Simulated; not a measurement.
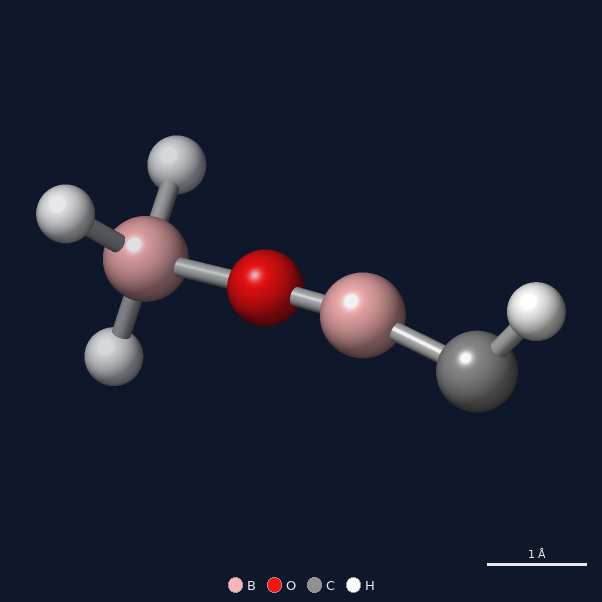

A ball-and-stick model of a molecule. Every bond is drawn as one stick, whatever its order.

The computed structure is the end point of a PBE0-D4/def2-TZVP optimisation. No frequency run is at hand to confirm it as a minimum.

Q: Count the atoms of each element.

A: CH4B2O, 8 atoms: 1 carbon, 4 hydrogen, 2 boron and 1 oxygen.

Q: How many sets of symmetry-equivalent atoms are there?

A: 7: 1 B, 1 O, 1 B, 1 C, 2 H, 1 H, 1 H.

Q: What is the point group of this geometry?

A: Cs.

The PBE0-D4/def2-TZVP run behind this (8 atoms in its input) took 26 s of wall time on 2 threads of Intel Xeon 6975P-C. The host was shared, and the program was a development build.
